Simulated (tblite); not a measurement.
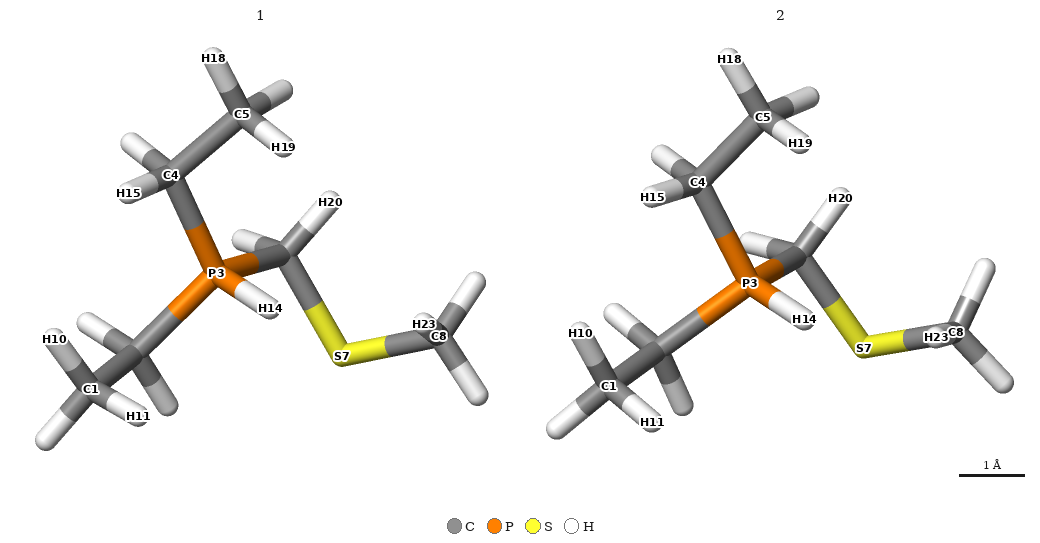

Two geometries of C₆H₁₆PS (charge +1), drawn at one scale. One is the start of a relaxation, the other its converged end. The picture is a stick view, seen at a tilt.

Method: GFN2-xTB geometry optimisation, gas phase in tblite. 

Which one is relaxed?

Structure 1 is the relaxed one. After 85 geometry steps the energy has fallen by 8.81 kcal/mol. The atom that moves furthest after the best rigid fit is an H atom (0.39 Å). Largest moves by element: H 0.39 Å, P 0.28 Å, C 0.19 Å, S 0.19 Å. Some distances before and after: C–P 1.786 → 1.820 Å, C–S 1.809 → 1.840 Å, H–P 1.402 → 1.380 Å, C–H 1.074 → 1.095 Å. Bond angles that change, for instance: C–P–C 102.8° → 113.5°, C–P–C 102.5° → 113.0°, C–P–H 116.5° → 106.4°.

Time and hardware: the GFN2-xTB geometry optimisation behind this (24 atoms in its input) took 1.8 s on one thread of AMD EPYC 7R43, with a peak memory of 0.18 GiB. The host was shared, so the time is rough.
